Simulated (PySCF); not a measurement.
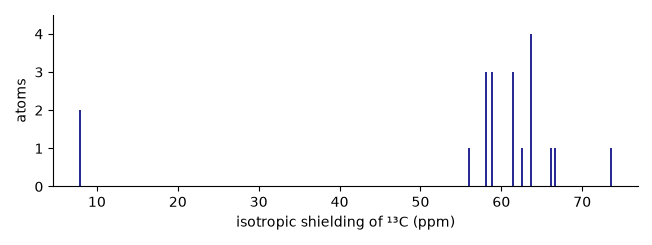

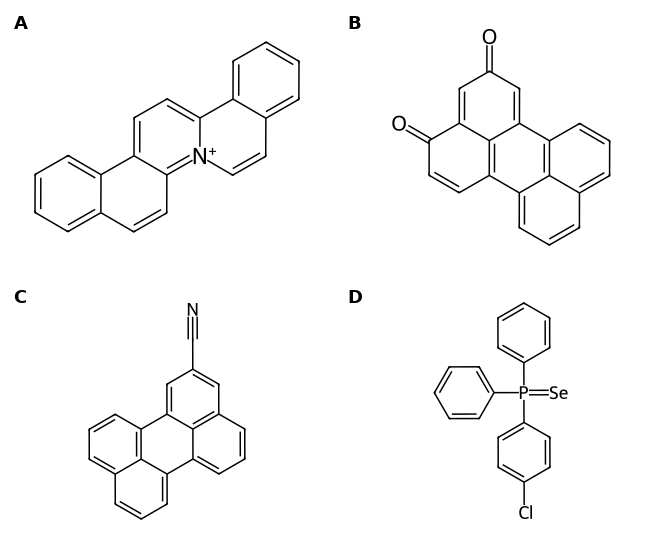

The sticks are computed shieldings of one of the molecules, for one fixed geometry (GFN2-xTB) without averaging over rotations. Low shielding means a high chemical shift. Method: GIAO KT3/pcSseg-1 NMR shielding, non-relativistic, gas phase (PySCF 2.14.0).

> Which molecule gives this pattern?

B, `O=c1cc2c(=O)ccc3c-2c(c1)c1cccc2cccc3c21`. Its 20 C atoms give lines at 7.9 (2 atoms), 56.0, 58.1 (3 atoms), 58.9 (3 atoms), 61.4 (3 atoms), 62.6, 63.7 (4 atoms), 66.1, 66.7, 73.6 ppm.

The geometry is semi-empirical. Around P, Se such bond lengths and angles can be off by a tenth of an ångström or more and by several degrees, and values that hang on the shape move with them.

Run times: 4 timed runs behind this (KT3/pcSseg-1 NMR shielding; inputs of 32 to 36 atoms) took 45 to 61 s of wall time each, on 1 to 2 threads of various AMD EPYC, Arm Neoverse and Intel Xeon processors. The hosts were shared, so the times are rough.
